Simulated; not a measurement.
# 33Al₂O₃–33CaO–33SiO₂ (mol %) glass: distribution of bond angles

A 33Al₂O₃–33CaO–33SiO₂ (mol %) glass at 3.05 g/cm³. 120 atoms were held at 4500 K as a melt, then quenched to 300 K at 20 K/ps, with the pair potential of Pedone and co-workers (2006). After that the atoms were relaxed with PBE in the fixed cell. At this density PBE finds a pressure of 3.6 GPa: the cell would rather grow.

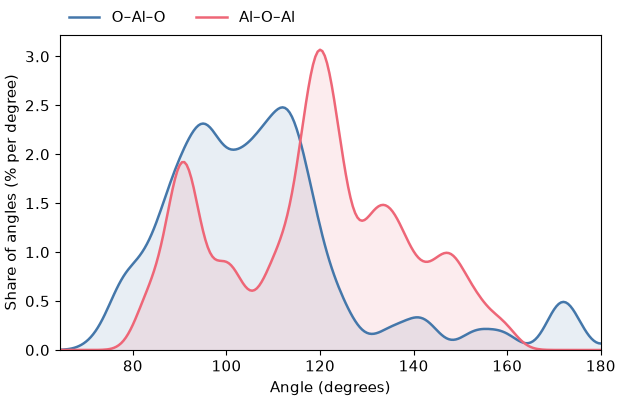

The O–Al–O angles average 107.5° with a standard deviation of 21.2°; 16 of the 24 Al atoms have four neighbours, 5 five and 3 six, counted to 2.4 Å. The Al–O–Al angles average 118.4° with a standard deviation of 19.7°. Real glass of this kind has fewer aluminium atoms without exactly four oxygens; some of these come from the fast quench. The curves are smoothed by 3°.

Values given without a source come from calculations.

Run time: 7 min on 4 threads of Arm Neoverse V1, shared host (relaxation of atoms, PBE, CaAl2SiO6, 120 atoms, k-mesh 1×1×1, cutoff 420 eV).
